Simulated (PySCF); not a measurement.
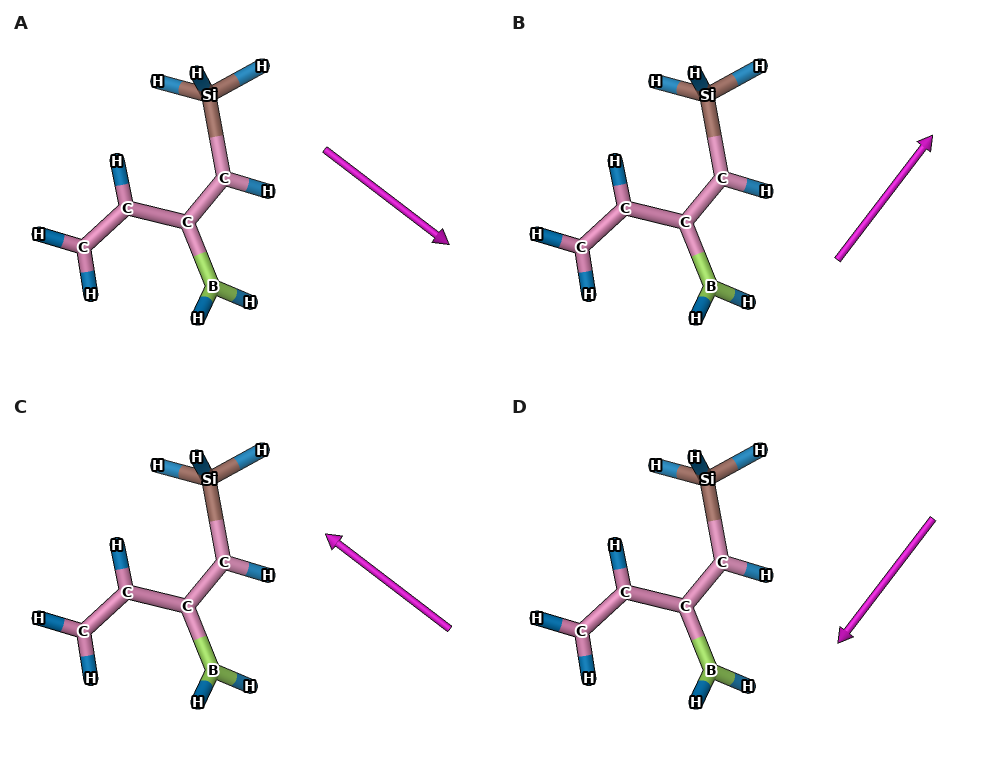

The same molecule four times, each with an arrow. The geometry was computed by an optimisation with GFN2-xTB. No frequency run is at hand to confirm it as a minimum. Properties computed with PBE0/pcSseg-1, gas phase (PySCF 2.14.0).

### Which arrow points along the dipole moment, from the negative to the positive end?

C. The dipole moment is 0.44 D.

The geometry is semi-empirical. Around B, Si such bond lengths and angles can be off by a tenth of an ångström or more and by several degrees, and values that hang on the shape move with them.

Timing: the PBE0/pcSseg-1 NMR shielding run behind this (15 atoms in its input) took 42 s on one thread of Intel Xeon at 2.7 GHz, with a peak memory of 0.73 GiB. The host was shared, so the time is rough.
